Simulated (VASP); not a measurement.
# InP (F-43m) under biaxial strain in the (001) plane

How do the elastic response and the band edges of InP follow biaxial strain in the (001) plane?

Calculated with VASP 6.6.1; LDA; plane waves and PAW (In_d, P), in the first sound run; inputs show where later runs differ.

## 1. The starting structure

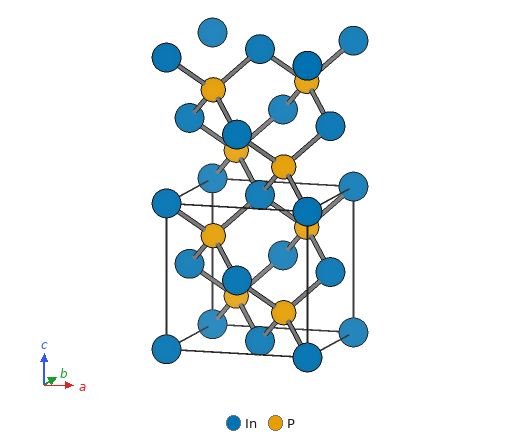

The cell as given, slightly off an axis (indium blue, phosphorus orange). 1×1×2 cells are drawn. This picture shows the conventional cell, with its axes. Bonds to atoms that aren't drawn are left out. Some periodic images of atoms are drawn too.

## 2. Relax the crystal, LDA

The series starts from the cell that this level prefers, so that zero strain is near zero stress.

This step took 2 runs in a row; the last is shown.

Level: LDA; plane waves and PAW (In_d, P).

INCAR reads:

```
SYSTEM = InP
PREC = Accurate
ENCUT = 450
EDIFF = 1E-07
NELM = 120
ISMEAR = 0
SIGMA = 0.02
LREAL = .FALSE.
ALGO = Normal
GGA = CA
NBANDS = 15
LORBIT = 11
LWAVE = .FALSE.
LCHARG = .FALSE.
KPAR = 16
IBRION = 2
NSW = 40
ISIF = 3
EDIFFG = -0.005
POTIM = 0.4
```

POSCAR reads:

```
InP
1.0
    0.0000000000      2.9143010117      2.9143010117
    2.9143010117      0.0000000000      2.9143010117
    2.9143010117      2.9143010117      0.0000000000
In P
1 1
Direct
    0.0000000000      0.0000000000      0.0000000000
    0.2500000000      0.2500000000      0.2500000000
```

KPOINTS reads:

```
Automatic mesh
0
Gamma
9 9 9
0 0 0
```

Potentials, in the order of the species: In_d and P (LDA family, release 64).

Started as:

```sh
$ mpirun -np 16 vasp_std
```

The program printed:

```text
[banner, memory and clock lines left out]
running   16 mpi-ranks, on    1 nodes
[...]
|                                                                             |
|           W    W    AA    RRRRR   N    N  II  N    N   GGGG   !!!           |
|           W    W   A  A   R    R  NN   N  II  NN   N  G    G  !!!           |
|           W    W  A    A  R    R  N N  N  II  N N  N  G       !!!           |
|           W WW W  AAAAAA  RRRRR   N  N N  II  N  N N  G  GGG   !            |
|           WW  WW  A    A  R   R   N   NN  II  N   NN  G    G                |
|           W    W  A    A  R    R  N    N  II  N    N   GGGG   !!!           |
|                                                                             |
|     For optimal performance we recommend to set                             |
|       NCORE = 2 up to number-of-cores-per-socket                            |
|     NCORE specifies how many cores store one orbital (NPAR=cpu/NCORE).      |
|     This setting can greatly improve the performance of VASP for DFT.       |
[...]
|     Unfortunately you need to use the default for GW and RPA                |
|     calculations (for HF NCORE is supported but not extensively tested      |
|     yet).                                                                   |
|                                                                             |

 LDA part: xc-table for (Slater(with rela. corr.)+CA(PZ))
 , standard interpolation
 POSCAR, INCAR and KPOINTS ok, starting setup
[...]
entering main loop
       N       E                     dE             d eps       ncg     rms          rms(c)
DAV:   1     0.105700725745E+03    0.10570E+03   -0.77610E+03  1050   0.123E+03
DAV:   2    -0.282393448539E+01   -0.10852E+03   -0.10462E+03  1134   0.290E+02
DAV:   3    -0.992338051418E+01   -0.70994E+01   -0.70669E+01  1421   0.768E+01
DAV:   4    -0.101084349035E+02   -0.18505E+00   -0.18500E+00  1282   0.134E+01
[...]
DAV:  11    -0.967374161034E+01   -0.35847E-05   -0.30429E-05  1617   0.873E-02    0.675E-02
DAV:  12    -0.967373927751E+01    0.23328E-05   -0.51617E-06  1337   0.205E-02    0.122E-02
DAV:  13    -0.967373925531E+01    0.22198E-07   -0.42624E-07  1302   0.357E-03
   1 F= -.96737393E+01 E0= -.96737393E+01  d E =-.967374E+01
[...]
reached required accuracy - stopping structural energy minimisation
```

Wall time 2.2 s (16 MPI ranks of Intel Xeon 6975P-C (Granite Rapids), shared host); peak memory 2.6 GiB.

The logs omit lines about the potential files and the build; timing stands in the text.

From OUTCAR (step 2):

```text
  Total       -0.0042518     -0.0042518     -0.0042518      0.0000000      0.0000000     -0.0000000
  in kB       -0.1376113     -0.1376113     -0.1376113      0.0000000      0.0000000     -0.0000000
  external PRESSURE =      -0.1376113 kB  Pullay stress =       0.0000000 kB

 POSITION                                       TOTAL-FORCE (eV/Angst)
 -----------------------------------------------------------------------------------
      0.00000      0.00000      0.00000         0.000000      0.000000      0.000000
      1.45715      1.45715      1.45715        -0.000000     -0.000000     -0.000000
 -----------------------------------------------------------------------------------
    total drift:                               -0.000000     -0.000000     -0.000000

  FREE ENERGIE OF THE ION-ELECTRON SYSTEM (eV)
  ---------------------------------------------------
  free  energy   TOTEN  =        -9.6737392553 eV

  energy  without entropy=       -9.6737392553  energy(sigma->0) =       -9.67373926

 reached required accuracy - stopping structural energy minimisation

[... 3 further parts left out ...]
[key lines of the parts left out:]
E-fermi :   5.2894
```

Numbers from this step:

- energy(sigma→0) of the program: -9.6737 eV
- stress, compression positive: xx, yy, zz -0.01, -0.01, -0.01 GPa
- volume: 49.503 Å³
- ionic steps: 1

## 3. Strain along the normal, LDA

One member in full: the plane is strained by -0.5 %, and the strain along the normal is moved by secant steps until the normal stress is under 0.012 GPa or five steps are spent; the atoms relax at each step.

This step took 2 runs, each at a new trial strain with the atoms of the one before; the last is shown.

Level: LDA; plane waves and PAW (In_d, P); cell typed or built by script.

Changes to INCAR since step 2:

```diff
@@ -14,7 +14,7 @@
 LCHARG = .FALSE.
-KPAR = 16
-IBRION = 2
-NSW = 40
-ISIF = 3
-EDIFFG = -0.005
-POTIM = 0.4
+KPAR = 4
+IBRION = 1
+NSW = 25
+ISIF = 2
+EDIFFG = -0.004
+POTIM = 0.3
```

POSCAR reads:

```
InP
1.0
    0.0000000000      2.8997295070      2.9303914270
    2.8997295070      0.0000000000      2.9303914270
    2.8997295070      2.8997295070      0.0000000000
In P
1 1
Direct
    0.0000000000      0.0000000000      0.0000000000
    0.2500000000      0.2500000000      0.2500000000
```

KPOINTS is that of step 2.

Started as:

```sh
$ mpirun -np 4 vasp_std
```

The program printed:

```text
[banner, memory and clock lines left out]
running    4 mpi-ranks, on    1 nodes
[...]
LDA part: xc-table for (Slater(with rela. corr.)+CA(PZ))
 , standard interpolation
 POSCAR, INCAR and KPOINTS ok, starting setup
[...]
entering main loop
       N       E                     dE             d eps       ncg     rms          rms(c)
DAV:   1     0.106727941846E+03    0.10673E+03   -0.78686E+03  2272   0.122E+03
DAV:   2    -0.289278443511E+01   -0.10962E+03   -0.10556E+03  2439   0.293E+02
DAV:   3    -0.991987369350E+01   -0.70271E+01   -0.69930E+01  2908   0.769E+01
DAV:   4    -0.101100938482E+02   -0.19022E+00   -0.19015E+00  2847   0.138E+01
[...]
DAV:  11    -0.967297358465E+01   -0.35079E-05   -0.30832E-05  3550   0.882E-02    0.671E-02
DAV:  12    -0.967297118760E+01    0.23971E-05   -0.52661E-06  2908   0.206E-02    0.121E-02
DAV:  13    -0.967297116584E+01    0.21758E-07   -0.43272E-07  2859   0.360E-03
   1 F= -.96729712E+01 E0= -.96729712E+01  d E =-.967297E+01
 BRION: g(F)=  0.155E-44 g(S)=  0.000E+00
 reached required accuracy - stopping structural energy minimisation
```

Run time: 6.2 s. Hardware: 4 MPI ranks; peak memory 0.65 GiB.

OUTCAR, selected parts (step 3):

```text
  Total        0.1434364      0.1434364     -0.0018486      0.0000000     -0.0000000      0.0000000
  in kB        4.6633645      4.6633645     -0.0600999      0.0000000     -0.0000000      0.0000000
  external PRESSURE =       3.0888764 kB  Pullay stress =       0.0000000 kB

 POSITION                                       TOTAL-FORCE (eV/Angst)
 -----------------------------------------------------------------------------------
      0.00000      0.00000      0.00000         0.000000      0.000000      0.000000
      1.44986      1.44986      1.46520        -0.000000     -0.000000     -0.000000
 -----------------------------------------------------------------------------------
    total drift:                                0.000002      0.000002      0.000010

  FREE ENERGIE OF THE ION-ELECTRON SYSTEM (eV)
  ---------------------------------------------------
  free  energy   TOTEN  =        -9.6729711658 eV

  energy  without entropy=       -9.6729711658  energy(sigma->0) =       -9.67297117

[... 1 part as in an earlier step ...]

[... 3 further parts left out ...]
[key lines of the parts left out:]
E-fermi :   5.3436
```

This run gave:

| Quantity | Value |
| --- | --- |
| energy(sigma→0) of the program | -9.6730 eV |
| stress, compression positive | xx, yy, zz 0.47, 0.47, -0.01 GPa |
| ionic steps | 1 |

## 4. Band edges, HSE06

Short lines in KPOINTS_OPT sample the zone centre along and across the axis, for masses, and the other valleys.

Level: HSE06; plane waves and PAW (In_d, P); cell typed or built by script.

INCAR reads:

```
SYSTEM = InP
PREC = Accurate
ENCUT = 450
EDIFF = 1E-06
NELM = 100
ISMEAR = 0
SIGMA = 0.02
LREAL = .FALSE.
ALGO = Normal
LHFCALC = .TRUE.
AEXX = 0.25
GGA = PE
HFSCREEN = 0.2
LASPH = .TRUE.
NBANDS = 14
PRECFOCK = Fast
LWAVE = .FALSE.
LCHARG = .FALSE.
KPAR = 4
```

POSCAR is that of step 3.

KPOINTS reads:

```
Automatic mesh
0
Gamma
5 5 5
0 0 0
```

KPOINTS_OPT reads:

```
Line mode
6
Line-mode
Reciprocal
  0.00000000   0.00000000   0.00000000
  0.02331931   0.02331931   0.00000000

  0.00000000   0.00000000   0.00000000
 -0.00000000  -0.02307531  -0.02307531

  0.31000000   0.31000000   0.00000000
  0.50000000   0.50000000   0.00000000

  0.00000000   0.31000000   0.31000000
  0.00000000   0.50000000   0.50000000

  0.45000000   0.45000000   0.45000000
  0.50000000   0.50000000   0.50000000

  0.45000000   0.00000000   0.00000000
  0.50000000   0.00000000   0.00000000

  0.42500000   0.42500000   0.00000000
  0.42500000   0.44807531   0.02307531

  0.50000000   0.50000000   0.50000000
  0.48368329   0.51631671   0.50000000
```

Started as:

```sh
$ mpirun -np 4 vasp_std
```

The program printed:

```text
[banner, memory and clock lines left out]
running    4 mpi-ranks, on    1 nodes
[...]
|                                                                             |
|               ----> ADVICE to this user running VASP <----                  |
|                                                                             |
|     You enforced a specific xc type in the INCAR file but a different       |
|     [... a line on the potential file left out ...]
|     I HOPE YOU KNOW WHAT YOU ARE DOING!                                     |
|                                                                             |

 LDA part: xc-table for (Slater+PW92), standard interpolation
 found WAVECAR, reading the header
 POSCAR, INCAR and KPOINTS ok, starting setup
[...]
reading WAVECAR
 the WAVECAR file was read successfully
 initial charge from wavefunction
 entering main loop
       N       E                     dE             d eps       ncg     rms          rms(c)
DAV:   1    -0.100184878270E+02   -0.10018E+02   -0.10926E+00   620   0.186E+01    0.393E+00
DAV:   2    -0.100231056340E+02   -0.46178E-02   -0.83471E-02   692   0.335E+00    0.489E+00
DAV:   3    -0.100189114636E+02    0.41942E-02   -0.80057E-03   752   0.153E+00    0.341E+00
DAV:   4    -0.100179849145E+02    0.92655E-03   -0.16032E-03   734   0.570E-01    0.217E+00
[...]
DAV:   8    -0.100177463178E+02    0.61670E-05   -0.35282E-06   600   0.202E-02    0.293E-01
DAV:   9    -0.100177448199E+02    0.14979E-05   -0.10457E-06   444   0.101E-02    0.175E-01
DAV:  10    -0.100177445002E+02    0.31968E-06   -0.61056E-07   354   0.735E-03
   1 F= -.10017745E+02 E0= -.10017745E+02  d E =-.649298E-19
 Start KPOINTS_OPT (optional k-point list driver)
k-point batch [1-18\48]
       N       E                     dE             ncg
DAV:   1     0.872446022043E+03   -0.22934E+04      510
DAV:   2    -0.157619361923E+04   -0.24486E+04      516
DAV:   3    -0.178008117223E+04   -0.20389E+03      636
DAV:   4    -0.179002056977E+04   -0.99394E+01      604
DAV:   5    -0.179028008996E+04   -0.25952E+00      810
DAV:   6    -0.179028688148E+04   -0.67915E-02      744
DAV:   7    -0.179028698378E+04   -0.10230E-03      780
DAV:   8    -0.179028698525E+04   -0.14634E-05      554
DAV:   9    -0.179028698541E+04   -0.16179E-06      558
[...]
k-point batch [37-48\48]
       N       E                     dE             ncg
DAV:   1     0.313274977606E+04   -0.56752E+04      336
DAV:   2     0.156838815651E+04   -0.15644E+04      348
DAV:   3     0.145344411477E+04   -0.11494E+03      450
DAV:   4     0.144972710123E+04   -0.37170E+01      456
DAV:   5     0.144958301778E+04   -0.14408E+00      530
DAV:   6     0.144957712609E+04   -0.58917E-02      520
DAV:   7     0.144957703748E+04   -0.88611E-04      518
DAV:   8     0.144957703616E+04   -0.13148E-05      370
DAV:   9     0.144957703602E+04   -0.14947E-06      366
```

Elapsed: 2.6 min, on 4 MPI ranks; peak memory 1.1 GiB; 10 min of CPU time.

OUTCAR, selected parts (step 4):

```text
  LATTYP: Found a body centered tetragonal cell.
 ALAT       =     4.1008367960
 C/A-ratio  =     1.4291675445

 Subroutine GETGRP returns: Found  8 space group operations
 (whereof  8 operations were pure point group operations)

The static configuration has the point symmetry D_2d.

 Found     18 irreducible k-points:

   k-points           NKPTS =     18   k-points in BZ     NKDIM =    125   number of bands    NBANDS=     14

   dimension x,y,z NGX =    30 NGY =   30 NGZ =   28
   dimension x,y,z NGXF=    60 NGYF=   60 NGZF=   56

   ENCUT  =  450.0 eV  33.07 Ry    5.75 a.u.   7.13  7.13  7.09*2*pi/ulx,y,z

   NELECT =      18.0000    total number of electrons

  exchange ACFDT corr.  =         0.00000000  see jH, gK, PRB 81, 115126

 E-fermi :   5.1837

 k-point     1 :       0.0000    0.0000    0.0000
  band No.  band energies     occupation
    ...
      5     -10.7502      2.00000
      6      -7.8487      2.00000
      7       5.0102      2.00000
      8       5.0644      2.00000
      9       5.0644      2.00000
     10       6.6939      0.00000
     11       9.9739      0.00000
     12       9.9739      0.00000
     13       9.9889      0.00000
     14      14.7710      0.00000

 k-point     2 :       0.2000   -0.0000    0.0000
  band No.  band energies     occupation
    ...
      5     -10.7488      2.00000
      6      -7.3503      2.00000
      7       2.1729      2.00000
      8       4.5693      2.00000
      9       4.6213      2.00000
     10       7.7674      0.00000
     11      10.5799      0.00000
     12      10.6043      0.00000
     13      10.7814      0.00000
     14      14.5227      0.00000

 POSITION                                       TOTAL-FORCE (eV/Angst)
 -----------------------------------------------------------------------------------
      0.00000      0.00000      0.00000        -0.000000     -0.000000      0.000000
      1.44986      1.44986      1.46520         0.000000      0.000000      0.000000
 -----------------------------------------------------------------------------------
    total drift:                                0.000001      0.000001      0.000008

  FREE ENERGIE OF THE ION-ELECTRON SYSTEM (eV)
  ---------------------------------------------------
  free  energy   TOTEN  =       -10.0177445002 eV

  energy  without entropy=      -10.0177445002  energy(sigma->0) =      -10.01774450

[... 1 part as in an earlier step ...]

[... 7 further parts left out ...]
```

Read from the output:

* energy(sigma→0) of the program: -10.0177 eV

## 5. Band edges, LDA

Short lines in KPOINTS_OPT sample the zone centre along and across the axis, for masses, and the other valleys.

Level: LDA; plane waves and PAW (In_d, P); cell typed or built by script.

INCAR reads:

```
SYSTEM = InP
PREC = Accurate
ENCUT = 450
EDIFF = 1E-06
NELM = 100
ISMEAR = 0
SIGMA = 0.02
LREAL = .FALSE.
ALGO = Normal
GGA = CA
NBANDS = 14
LWAVE = .FALSE.
LCHARG = .FALSE.
KPAR = 4
```

POSCAR is that of step 4.

KPOINTS reads:

```
Automatic mesh
0
Gamma
7 7 7
0 0 0
```

KPOINTS_OPT is that of step 4.

Started as:

```sh
$ mpirun -np 4 vasp_std
```

The program printed:

```text
[... set-up lines as in an earlier step ...]
 entering main loop
       N       E                     dE             d eps       ncg     rms          rms(c)
DAV:   1     0.109332738578E+03    0.10933E+03   -0.80252E+03  1132   0.133E+03
DAV:   2    -0.215828584758E+01   -0.11149E+03   -0.10755E+03  1198   0.307E+02
DAV:   3    -0.989555447216E+01   -0.77373E+01   -0.76863E+01  1420   0.847E+01
DAV:   4    -0.101057825164E+02   -0.21023E+00   -0.21013E+00  1402   0.151E+01
[...]
DAV:  11    -0.966814805901E+01   -0.36805E-05   -0.23086E-05  1722   0.797E-02    0.576E-02
DAV:  12    -0.966814594703E+01    0.21120E-05   -0.53106E-06  1384   0.320E-02    0.155E-02
DAV:  13    -0.966814589249E+01    0.54545E-07   -0.25412E-07   656   0.395E-03
   1 F= -.96681459E+01 E0= -.96681459E+01  d E =-.837603E-14
 Start KPOINTS_OPT (optional k-point list driver)
k-point batch [1-40\48]
       N       E                     dE             ncg
DAV:   1     0.148348599531E+04   -0.12986E+05     1126
DAV:   2    -0.290642244627E+04   -0.43899E+04     1168
DAV:   3    -0.321384581927E+04   -0.30742E+03     1486
DAV:   4    -0.322209142973E+04   -0.82456E+01     1426
DAV:   5    -0.322247709099E+04   -0.38566E+00     1710
DAV:   6    -0.322248747423E+04   -0.10383E-01     1444
DAV:   7    -0.322248771391E+04   -0.23967E-03     1690
DAV:   8    -0.322248771645E+04   -0.25454E-05     1108
DAV:   9    -0.322248771684E+04   -0.39014E-06     1136
k-point batch [41-48\48]
       N       E                     dE             ncg
DAV:   1     0.150492552258E+05   -0.38480E+04      224
DAV:   2     0.141923295792E+05   -0.85693E+03      230
DAV:   3     0.141337893491E+05   -0.58540E+02      308
DAV:   4     0.141323669867E+05   -0.14224E+01      284
DAV:   5     0.141323084781E+05   -0.58509E-01      350
DAV:   6     0.141323078532E+05   -0.62494E-03      282
DAV:   7     0.141323078289E+05   -0.24231E-04      344
DAV:   8     0.141323078287E+05   -0.19262E-06      208
```

The job ended after 5 s (4 MPI ranks; peak memory 0.62 GiB).

From OUTCAR (step 5):

```text
  Total        0.1407491      0.1407491     -0.0049965      0.0000000      0.0000000      0.0000000
  in kB        4.5759944      4.5759944     -0.1624458      0.0000000      0.0000000      0.0000000
  external PRESSURE =       2.9965143 kB  Pullay stress =       0.0000000 kB

 POSITION                                       TOTAL-FORCE (eV/Angst)
 -----------------------------------------------------------------------------------
      0.00000      0.00000      0.00000        -0.000000     -0.000000     -0.000000
      1.44986      1.44986      1.46520         0.000000      0.000000      0.000000
 -----------------------------------------------------------------------------------
    total drift:                                0.000002      0.000002      0.000010

  FREE ENERGIE OF THE ION-ELECTRON SYSTEM (eV)
  ---------------------------------------------------
  free  energy   TOTEN  =        -9.6681458925 eV

  energy  without entropy=       -9.6681458925  energy(sigma->0) =       -9.66814589

[... 1 part as in an earlier step ...]

[... 2 further parts left out ...]
[key lines of the parts left out:]
E-fermi :   5.3608
```

Read from the output:

| Quantity | Value |
| --- | --- |
| energy(sigma→0) of the program | -9.6681 eV |
| stress, compression positive | xx, yy, zz 0.46, 0.46, -0.02 GPa |

The run ends at a pressure of 0.30 GPa.

[end of part 1 of 2]

[Lines on the potential files, build, host, timing and source positions are cut from VASP's logs without a mark.]

[Logs are printed without paths, hosts, clocks, repeated set-up lines and the standing remarks that a program may print on its own settings, such as how far it seeks lower states.]

[Hosts, paths, dates, database ids (printed as entryN), source tags and the programs' standing remarks are cut or masked in the printed files.]

[In band tables of VASP the shares of atoms and orbitals are scaled to a sum of 1 inside the atoms' spheres.]
